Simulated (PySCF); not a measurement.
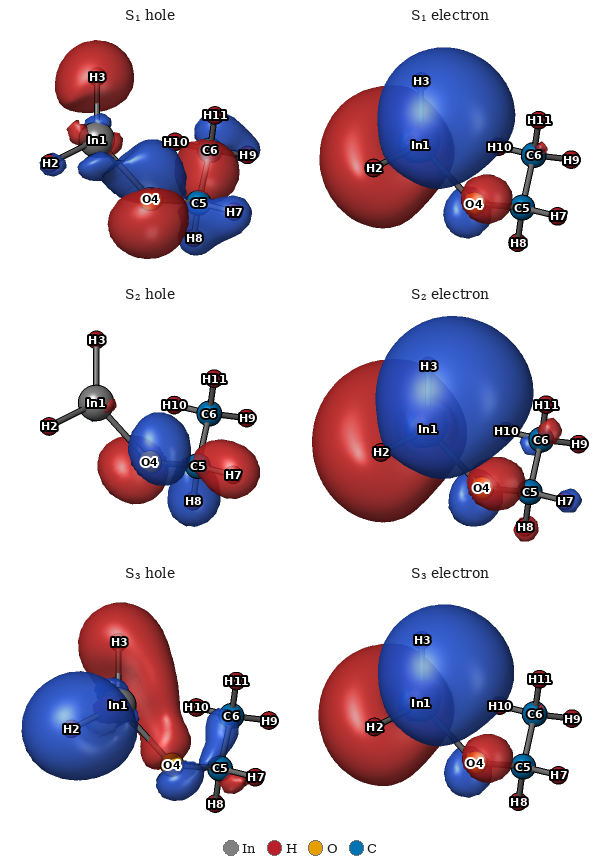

Figure. InH2(OEt) (C$_{2}$H$_{7}$InO). Leading natural transition orbitals (TDA singlet states).

Computed with PySCF, B3LYP/def2-SVPD, geometry: GFN2-xTB. Core potentials replace the inner electrons of In; spin–orbit coupling isn't included. No frequency check shows the geometry to be a minimum. GFN2-xTB bond lengths at metals and heavier atoms can be off by up to 0.1 Å and shapes distorted, which carries into these values.

Describe these excited states.

Answer. By state:
- S₁: 4.58 eV (271 nm), f = 0.000 (very weak); the leading pair carries 100 %; hole on O4 (53 %), In1 (12 %) and H3 (10 %), electron on In1 (78 %), O4 (7 %) and H2 and H3 (5 % each); their centroids lie 1.7 Å apart.
- S₂: 4.97 eV (250 nm), f = 0.053, charge transfer, whose energy this functional puts too low; the leading pair carries 87 %; hole on O4 (58 %), C5 (13 %) and In1 (10 %), electron on In1 (75 %), O4 (7 %) and H3 (7 %); their centroids lie 2.2 Å apart.
- S₃: 5.47 eV (227 nm), f = 0.002 (very weak); the leading pair carries 100 %; hole on In1 (36 %), H2 (35 %) and H3 (16 %), electron on In1 (79 %), O4 (7 %) and H3 (6 %); their centroids lie 0.5 Å apart.

Cost of the run: 5.7 min on 1 thread of Arm Neoverse V1, on a shared host, peak memory 0.76 GiB.
